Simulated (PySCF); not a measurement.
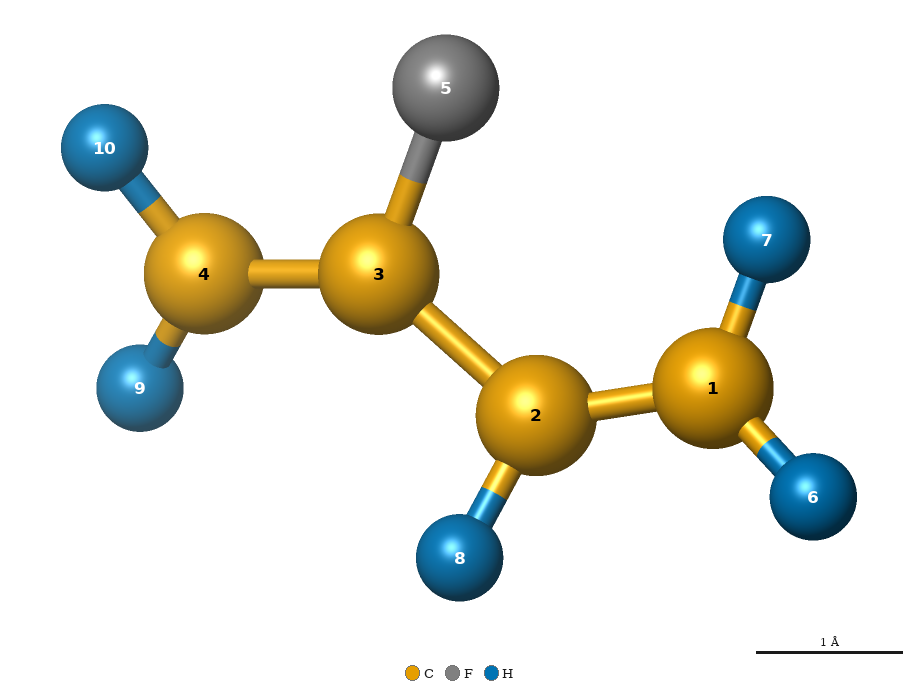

Numbered structure. Geometry: a frame of a GFN2-xTB molecular-dynamics simulation, not a minimum.

Which atoms are bonded, and how long are the bonds?

| bond | length (Å) | order |
| --- | --- | --- |
| C1–C2 | 1.281 | double |
| C1–H6 | 1.113 | single |
| C1–H7 | 1.089 | single |
| C2–C3 | 1.475 | single |
| C2–H8 | 1.119 | single |
| C3–C4 | 1.386 | double |
| C3–F5 | 1.397 | single |
| C4–H9 | 1.086 | single |
| C4–H10 | 1.112 | single |

The PBE0/pcSseg-1 NMR shielding run behind this (10 atoms in its input) took 15 s of wall time on one thread (processor not recorded).
